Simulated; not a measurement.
# SnH5CN2Cl3 and SnH5CBr3N2: gaps of hybrid perovskites, part 2 of 2

Wanted: a short ladder of methods on each member of a series (SnH5CN2Cl3 and SnH5CBr3N2; hybrid perovskites).

PBE, HSE06 and G0W0, plane waves, PAW. Known limits of the many-body steps: not at the basis limit; no spin-orbit coupling.

So far. Step 4 (SnH5CN2Cl3, CH(NH2)2SnCl3: HSE06): The gap stands +0.72 eV against PBE. Step 5 (SnH5CN2Cl3, CH(NH2)2SnCl3: PBE+SOC): The gap stands −0.11 eV against PBE.

The structure was built from a prototype and need not be the compound's stable phase.

## 6. SnH5CBr3N2, CH(NH2)2SnBr3: PBE

This step: DFT, PBE, plane waves, PAW.

Input file input.yaml:

```yaml
crystal:
  lattice:
    - [5.9650402997, 0.0139485565, 0.4905424432]
    - [0.0139485565, 5.9770895952, -0.0193469738]
    - [0.4905424432, -0.0193469738, 5.9655557176]
  atoms:
    - { symbol: C, position: [-0.0224595485, 0.9395827893, 0.0243059134] }
    - { symbol: H, position: [-0.0794076576, 0.7749073919, 0.086559174] }
    - { symbol: "N", position: [0.8798313547, 0.0279401068, 0.8647150535] }
    - { symbol: "N", position: [0.138742556, 0.0349695132, 0.1145529407] }
    - { symbol: H, position: [0.7573282442, 0.9427134544, -0.1998994836] }
    - { symbol: H, position: [0.2094024073, 0.9552630306, 0.2365187075] }
    - { symbol: H, position: [0.9273978723, 0.1788159711, 0.7913101401] }
    - { symbol: H, position: [0.207232286, 0.1868091371, 1.0627159899] }
    - { symbol: Sn, position: [0.4927506775, 0.4988571491, 0.5053532406] }
    - { symbol: Br, position: [0.4646301024, 0.5073658856, -0.0255486707] }
    - { symbol: Br, position: [0.4985847295, -0.03278435, 0.498851885] }
    - { symbol: Br, position: [0.0248636346, 0.5004252111, 0.5377023858] }
kpoints:
  mp_grid: { grid: [4, 4, 4] }
  band_path:
    path:
      - [[0.0, 0.0, 0.0], [0.5, 0.0, 0.0], [0.5, 0.5, 0.0], [0.0, 0.0, 0.0], [0.5, 0.5, 0.5], [0.5, 0.0, 0.0]]
      - [[0.5, 0.5, 0.0], [0.5, 0.5, 0.5]]
    npoints: 10
hamiltonian:
  xc: pbe
scf:
  occupations: { method: fermi_dirac, width: 0.02 }
  n_extra_bands: 8
output:
  eigenvalues: true
  write_density: true
  write_potential: true
  elf: true
  volumetric_format: npy
```

Command:

```console
> dft run input.yaml --threads 3 --pin off --max-ram 92160MiB --backend cuda --events-out ev --progress --plain --runs-dir out --devices 1 --max-vram 13GiB  # rebuilt from the run's record
```

Numbers of over 12 decimals in the logs are rounded to 6 here.

Log:

```text
[...]
GPUs: using 1 of 1 available (devices: 1).
[...]
GPU FFT provider: cuFFT
GPU libraries: cuBLAS 13.8.2, cuFFT 12.4.0, cuSOLVER 12.3.4
Crystal: 12 atoms, lattice volume = 211.251 Å³
Basis set: ecut = 420 eV, 4089 PW (Γ)
Bands: 35, of which v1, the nominal top of the filled ones, is band 27 counted from 1 (26 counted from 0)
Symmetry: 1 space group operations
[...]
--- Band table (eV; the first three rows and the last of 36) ---
  k-point 0: bands = [... 23 lower, 0.7606, 0.8052, 0.8330, 1.2104, 5.6842, 6.6361, 7.5596, 8.1428, ... 4 higher]
  k-point 1: bands = [... 23 lower, 0.6953, 0.7825, 0.8817, 1.1957, 5.7127, 6.3835, 7.1089, 7.7228, ... 4 higher]
  k-point 2: bands = [... 23 lower, 0.6872, 0.7693, 0.9155, 1.5100, 5.0837, 5.7311, 7.4475, 7.7520, ... 4 higher]
  k-point 35: bands = [... 23 lower, 1.0324, 1.1544, 1.2146, 2.8412, 4.2530, 4.4542, 4.6461, 5.7055, ... 4 higher]
[key lines of the parts left out:]
SCF converged after 8 iterations
Free energy (F): -15477.657002 eV
Fermi energy:    3.547087 eV
```

Elapsed: 11 s, on 1 × NVIDIA H100 80GB HBM3 (shared by 6 runs) with 3 threads of AMD EPYC 7R13 (Zen 3), shared host; peak memory 1.1 GiB; 28 s of CPU time.

This step gave:

```
gap                  : 1.412 eV
valence top at       : R
conduction bottom at : R
least direct gap     : 1.412 eV
```

The gap is direct, at (0.500, 0.500, 0.500).

The electronic bands at the labelled points (eV, zero at the top of the highest nominally filled band):

```tsv
point	band 24	band 25	band 26	band 27	band 28	band 29	band 30	band 31
Γ	-2.08	-2.04	-2.01	-1.63	2.84	3.79	4.72	5.30
X	-2.17	-2.06	-1.94	-1.34	2.27	2.87	4.58	4.92
M	-2.23	-2.03	-1.71	-0.49	1.83	1.92	2.94	4.36
Γ	-2.08	-2.04	-2.01	-1.63	2.84	3.79	4.72	5.30
R	-1.81	-1.69	-1.63	0.00	1.41	1.61	1.80	2.86
X	-2.17	-2.06	-1.94	-1.34	2.27	2.87	4.58	4.92
jump to M	-2.23	-2.03	-1.71	-0.49	1.83	1.92	2.94	4.36
R	-1.81	-1.69	-1.63	0.00	1.41	1.61	1.80	2.86
```

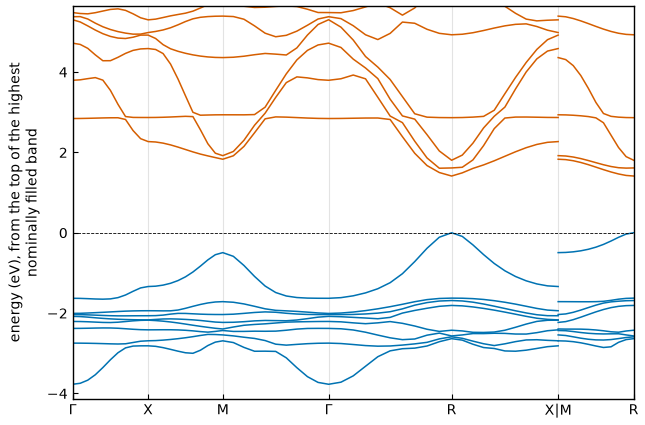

Electronic bands along the path; lines of filled and empty bands in two colours.

The cell holds 12 atoms: 1 C, 5 H, 2 N, 1 Sn and 3 Br. Its edges and angles: a = 5.985 Å, b = 5.977 Å, c = 5.986 Å, α = 90.4°, β = 80.6°, γ = 89.7°.

The structure was relaxed with PBE-D3(BJ).

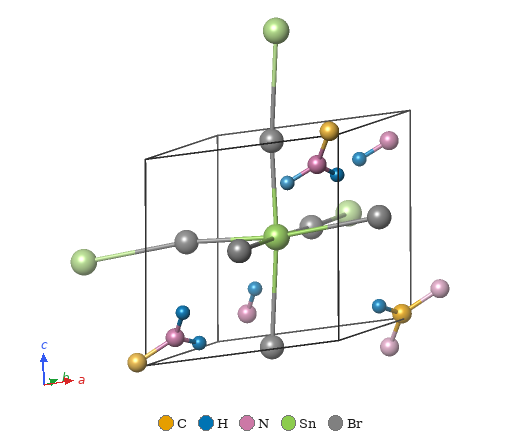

The cell of this member (carbon orange, hydrogen blue, nitrogen pink, tin green, bromine grey). Some periodic images of atoms are drawn too.

## 7. SnH5CBr3N2, CH(NH2)2SnBr3: G0W0

This step: G0W0 on PBE, plane waves, PAW.

input.yaml: that of step 6 with these lines changed.

```diff
@@ -20,7 +20,2 @@
   mp_grid: { grid: [4, 4, 4] }
-  band_path:
-    path:
-      - [[0.0, 0.0, 0.0], [0.5, 0.0, 0.0], [0.5, 0.5, 0.0], [0.0, 0.0, 0.0], [0.5, 0.5, 0.5], [0.5, 0.0, 0.0]]
-      - [[0.5, 0.5, 0.0], [0.5, 0.5, 0.5]]
-    npoints: 10
 hamiltonian:
@@ -28,9 +23,8 @@
 scf:
-  occupations: { method: fermi_dirac, width: 0.02 }
-  n_extra_bands: 8
-output:
-  eigenvalues: true
-  write_density: true
-  write_potential: true
-  elf: true
-  volumetric_format: npy
+  occupations: { method: fixed }
+gw:
+  n_empty_bands: 881
+  ecut_chi: 150.0
+  qp_bands: [v4, c4]
+  qp_kpoints: band_edges
+  screening: { model: contour_deformation }
```

Log:

```text
GPUs: using 1 of 1 available (devices: 1).
[...]
GPU FFT provider: cuFFT
GPU libraries: cuBLAS 13.8.2, cuFFT 12.4.0, cuSOLVER 12.3.4
Crystal: 12 atoms, lattice volume = 211.251 Å³
Basis set: ecut = 420 eV, 4089 PW (Γ)
Bands: 39, of which v1, the nominal top of the filled ones, is band 27 counted from 1 (26 counted from 0)
Symmetry: 1 space group operations
[...]
k-points: 36 of 64 (time reversal used)
[...]
0    31      8.1428    -9.5677    -4.8539   -14.7326  0.6750     8.4607     8.4537  root
[...]
35    28      4.2530    -7.7482    -3.3925   -11.3574  0.7770     4.4707     4.4697  root
    35    29      4.4542    -8.2508    -3.4060   -11.8815  0.7756     4.6800     4.6789  root
    35    30      4.6460    -8.9516    -3.4429   -12.6311  0.7754     4.8838     4.8826  root
    35    31      5.7055    -8.9651    -4.2916   -14.5817  0.7646     7.1023     7.0305  root
[key lines of the parts left out:]
SCF converged after 8 iterations
Free energy (F): -15477.657002 eV
Fermi energy:    2.841158 eV
```

The job ended after 6.7 min (1 × NVIDIA H100 80GB HBM3 (shared by 6 runs) with 3 threads; peak memory 9 GiB; 13 min of CPU time).

Numbers from this step:

```yaml
bands_summed: 908
rpa_eps_infinity_on_this_mesh_eigenvalues: 4.542, 5.764, 6.053
plane_waves_in_the_screening_matrix: 873
g0w0_gap_on_the_mesh: 2.413 eV
k_of_the_valence_top: -0.5, -0.5, -0.5
k_of_the_conduction_bottom: -0.5, -0.5, -0.5
starting_gap_on_the_mesh: 1.412 eV
least_direct_g0w0_gap_on_the_computed_points: 2.413 eV
```

The gap on the mesh goes from 1.41 eV to 2.41 eV, a correction of +1.00 eV. Between the two edge states, bare exchange in place of the xc potential would open the gap by 4.77 eV, and correlation takes back 3.77 eV.

## 8. SnH5CBr3N2, CH(NH2)2SnBr3: HSE06

This step: DFT, HSE06, plane waves, PAW.

input.yaml: that of step 7 with these lines changed.

```diff
@@ -20,11 +20,11 @@
   mp_grid: { grid: [4, 4, 4] }
+  band_path:
+    path: [[0.0, 0.0, 0.0], [0.5, 0.0, 0.0], [0.5, 0.5, 0.0], [0.5, 0.5, 0.5]]
+    npoints: 1
 hamiltonian:
-  xc: pbe
+  xc: hse06
 scf:
   occupations: { method: fixed }
-gw:
-  n_empty_bands: 881
-  ecut_chi: 150.0
-  qp_bands: [v4, c4]
-  qp_kpoints: band_edges
-  screening: { model: contour_deformation }
+  n_extra_bands: 8
+output:
+  eigenvalues: true
```

Log:

```text
[...]
GPUs: using 1 of 1 available (devices: 1).
[...]
GPU FFT provider: cuFFT
GPU libraries: cuBLAS 13.8.2, cuFFT 12.4.0, cuSOLVER 12.3.4
Crystal: 12 atoms, lattice volume = 211.251 Å³
Basis set: ecut = 420 eV, 4089 PW (Γ)
Bands: 35, of which v1, the nominal top of the filled ones, is band 27 counted from 1 (26 counted from 0)
Symmetry: 1 space group operations
[...]
k-points: 36 of 64 (time reversal used)
[...]
Fermi energy:    2.498458 eV
[...]
--- Band table (eV; the first three rows and the last of 36) ---
  k-point 0: bands = [... 23 lower, -0.0940, -0.0619, -0.0267, 0.4074, 6.2832, 7.0132, 7.9898, 8.6215, ... 4 higher]
  k-point 1: bands = [... 23 lower, -0.1620, -0.0798, 0.0232, 0.4523, 6.3215, 6.7289, 7.5098, 8.1708, ... 4 higher]
  k-point 2: bands = [... 23 lower, -0.1813, -0.0895, 0.0523, 0.9359, 5.3312, 6.3497, 7.8575, 8.2104, ... 4 higher]
  k-point 35: bands = [... 23 lower, 0.1935, 0.3097, 0.3861, 2.4985, 4.4554, 4.6621, 4.8844, 6.3284, ... 4 higher]
[key lines of the parts left out:]
Free energy (F): -15487.315169 eV
```

Elapsed: 45 s, on 1 × NVIDIA H100 80GB HBM3 (shared by 6 runs) with 3 threads; peak memory 1.8 GiB.

This step gave:

* gap: 1.957 eV
* valence top at: R
* conduction bottom at: R
* least direct gap: 1.957 eV

The gap stands +0.55 eV against PBE.

## 9. SnH5CBr3N2, CH(NH2)2SnBr3: PBE+SOC

This step: DFT, PBE with spin-orbit coupling, plane waves, PAW.

input.yaml: that of step 8 with these lines changed.

```diff
@@ -24,7 +24,14 @@
 hamiltonian:
-  xc: hse06
+  xc: pbe
 scf:
   occupations: { method: fixed }
-  n_extra_bands: 8
+  n_extra_bands: 16
+magnetization:
+  noncollinear: true
+  spin_orbit: true
 output:
   eigenvalues: true
+  write_density: true
+  write_potential: true
+  elf: true
+  volumetric_format: npy
```

Log:

```text
[...]
GPUs: using 1 of 1 available (devices: 1).
[...]
GPU FFT provider: cuFFT
GPU libraries: cuBLAS 13.8.2, cuFFT 12.4.0, cuSOLVER 12.3.4
Crystal: 12 atoms, lattice volume = 211.251 Å³
Basis set: ecut = 420 eV, 4089 PW (Γ)
Bands: 70, of which v1, the nominal top of the filled ones, is band 54 counted from 1 (53 counted from 0)
[...]
k-point 0: bands = [... 50 lower, 0.9247, 0.9247, 1.2699, 1.2699, 5.6811, 5.6811, 6.6332, 6.6332, ... 12 higher]
  k-point 1: bands = [... 50 lower, 0.9332, 0.9607, 1.1888, 1.3165, 5.7089, 5.7099, 6.3138, 6.3984, ... 12 higher]
  k-point 2: bands = [... 50 lower, 0.9755, 0.9755, 1.5463, 1.5463, 5.0669, 5.0669, 5.7278, 5.7278, ... 12 higher]
  k-point 35: bands = [... 50 lower, 1.2797, 1.2797, 2.8434, 2.8434, 4.1283, 4.1283, 4.5232, 4.5232, ... 12 higher]
[key lines of the parts left out:]
SCF converged after 10 iterations
Magnetization: |M| = 0.0000 μB,  M = (+0.0000, +0.0000, +0.0000) μB
Free energy (F): -15480.868740 eV
Fermi energy:    2.843397 eV
```

Elapsed: 6.8 s, on 1 × NVIDIA H100 80GB HBM3 (shared by 6 runs) with 3 threads; peak memory 1.4 GiB.

Numbers from this step:

* gap: 1.285 eV
* valence top at: R
* conduction bottom at: R
* least direct gap: 1.285 eV

The gap stands −0.13 eV against PBE.

## 10. The series together

Gaps in eV; G0W0 is the gap on the mesh, lowered by the amount that the mesh misses the start's edges, a rough step that assumes the same correction there; * marks bindings not settled in the k mesh.

```tsv
member	atoms	space group	PBE	HSE06	spin-orbit change	G0W0	exciton binding	GW time
SnH5CN2Cl3, CH(NH2)2SnCl3	12	P1	2.35	3.07	−0.11	3.86	-	5.7 min
SnH5CBr3N2, CH(NH2)2SnBr3	12	P1	1.41	1.96	−0.13	2.41	-	6.7 min
```

## 11. Summary of results

| Quantity | Value |
| --- | --- |
| SnH5CN2Cl3, CH(NH2)2SnCl3 | PBE 2.35, HSE06 3.07, G0W0 3.86 eV |
| SnH5CBr3N2, CH(NH2)2SnBr3 | PBE 1.41, HSE06 1.96, G0W0 2.41 eV |

In words: G0W0 lies +0.46 to +0.79 eV from HSE06 over the members. The G0W0 correction on the mesh lies between +1.00 and +1.51 eV, so a single rigid shift would not do. The structures are generated and relaxed with symmetry kept; the mixed members are model cells. Bands and cutoff are finite, so the gap is not at the basis limit. The miss can reach some tenths of an eV and take either sign; the mesh is an error of its own. The many-body steps are scalar-relativistic: spin-orbit coupling is not in them.

[Paths, hosts, dates, memory and timing lines, banners, echoed tables and standing remarks are left out of the program output.]

[Logs are printed without paths, hosts, clocks, repeated set-up lines and the standing remarks that a program may print on its own settings, such as how far it seeks lower states.]

[Runs of the session that timed out or met a known fault of the program may be left out.]

[Cells called generated may have been cut or substituted from an entry of the Crystallography Open Database or the Materials Project.]

[Hosts, paths, dates, database ids (printed as entryN), source tags and the programs' standing remarks are cut or masked in the printed files.]
